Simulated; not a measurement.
# The band structure of 1T-CdBr₂ monolayer in an electric field

1T-CdBr₂ monolayer; a = 3.995 Å in the plane. Calculated with the PBE functional (a plane-wave cutoff of 420 eV and 12 × 12 × 1 k-points). The field stands at right angles to the layer. Each panel has its zero at its own valence-band top.

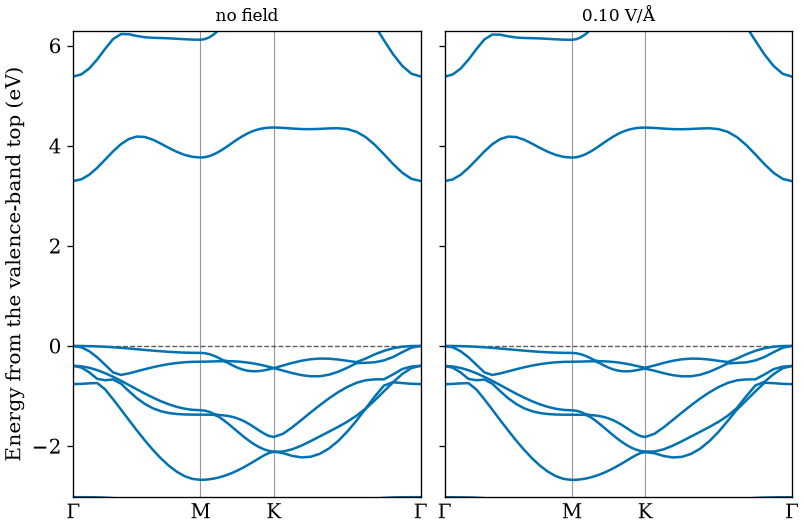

| field | gap on the path (eV) | smallest vertical gap (eV) | valence top | conduction bottom |
| --- | --- | --- | --- | --- |
| no field | 3.30 | 3.30 | Γ | Γ |
| 0.10 V/Å | 3.29 | 3.29 | Γ | Γ |

The gap on this path changes by less than 0.01 eV. Gaps from PBE tend to fall short of measured ones, often by a third or more. Spin–orbit coupling isn't included.

What the underlying runs cost (PBE-D3(BJ), CdBr2, 3 atoms, k-mesh 12×12×1, cutoff 420 eV), all on 4 threads of Arm Neoverse V1, shared host:

| run | wall time |
| --- | --- |
| SCF, bands and DOS | 11 s |
| SCF and bands (altered settings) | 6.5 s |
